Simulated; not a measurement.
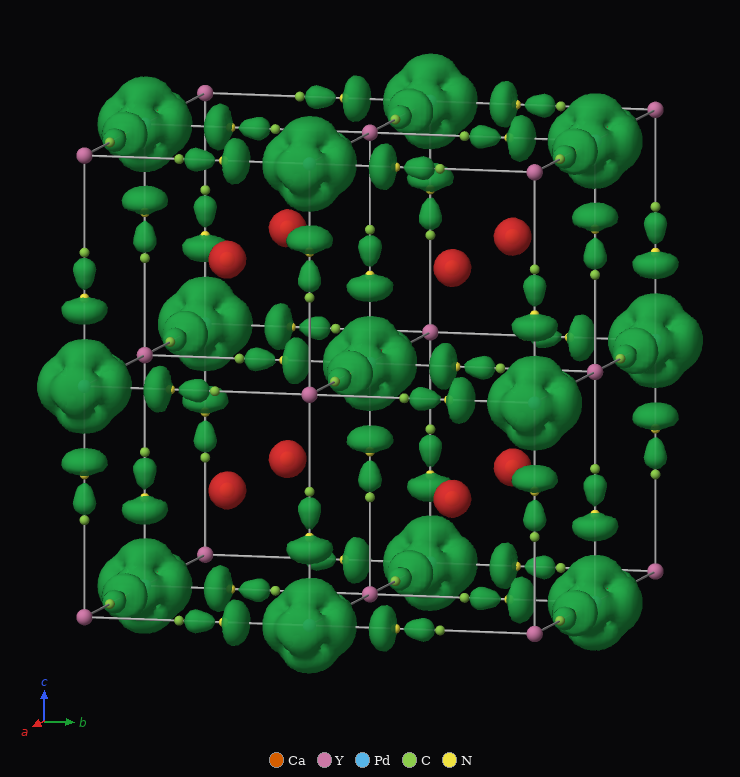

The picture shows: Ca$_{2}$YPdC$_{6}$N$_{6}$. Isosurfaces of the spin density (up minus down) at +0.02 (green) and −0.02 e/Å³ (red), seen slightly off an axis. Sticks mark near contacts.

Space group Fm-3m; a structure generated by program, which may or may not match a known phase; the program warned that a starting moment wasn't kept; spin-polarised.

The calculation used DFT PBE, scalar-relativistic, plane waves, PAW.

In a PAW calculation such maps are meaningful between the atoms, not at the nuclei.

Q: Which atoms carry the moments, and with what signs?

A: The largest spin moments sit on Ca: −0.4 μB (×8); Pd: +1.0 μB (×4) in one cell of 64 atoms: ferrimagnetic (opposed moments on unlike sites) in this solution. The cell of the calculation (16 atoms) carries 0.1 μB of net spin moment.

The PBE cell relaxation behind this (16 atoms in its input) took 1.9 min of wall time on one thread of AMD EPYC 9R45 (Zen 5), with a peak memory of 1.2 GiB. The host was shared with other jobs. The program was a development build.
